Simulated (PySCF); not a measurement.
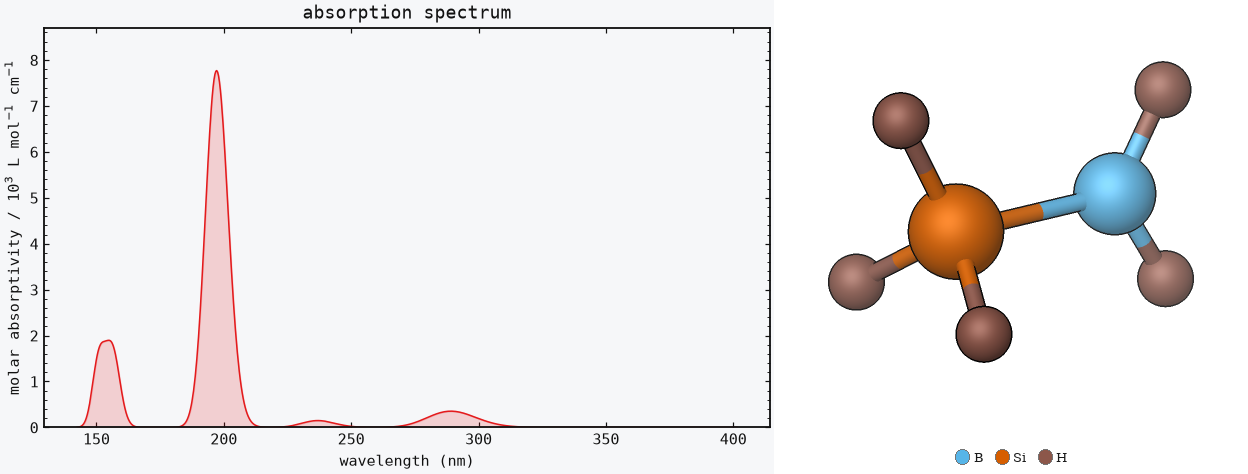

Computed absorption of BSiH₅ (boranylsilane), SMILES B[SiH3]. Vertical TDDFT excitations, PBE0/def2-SVPD (IEF-PCM tetrahydrofuran) in PySCF, at a PBE0-D3(BJ)/def2-SVP geometry (no frequency check). Only the first 6 singlet excitations are included; each is broadened by a Gaussian of 1/e half-width 0.20 eV. States within 0.01 eV of each other are merged, with their strengths summed. The highest state may be half of a pair whose partner wasn't computed.

Where is the lowest singlet, and is it bright?

S1 lies at 4.29 eV (289 nm) with f = 0.004, mainly HOMO → LUMO (98 %); it is dark or nearly so.

Which of the computed transitions is the brightest, and what character does the calculation give it?

S3/S4 at 6.29 eV (197 nm), f = 0.096, mainly HOMO−2/HOMO−3 → LUMO.

Does any vertical transition fall in the visible?

No singlet lies below 3.1 eV (beyond 400 nm), so at this level no vertical transition falls in the visible.

Note: core orbitals are frozen in the response.

Timing: the TDDFT PBE0/def2-SVPD run behind this (7 atoms in its input) took 5.7 s (wall time) on one thread of Intel Xeon at 2.5 GHz, with a peak memory of 0.38 GiB. The host was shared, so the time is rough.
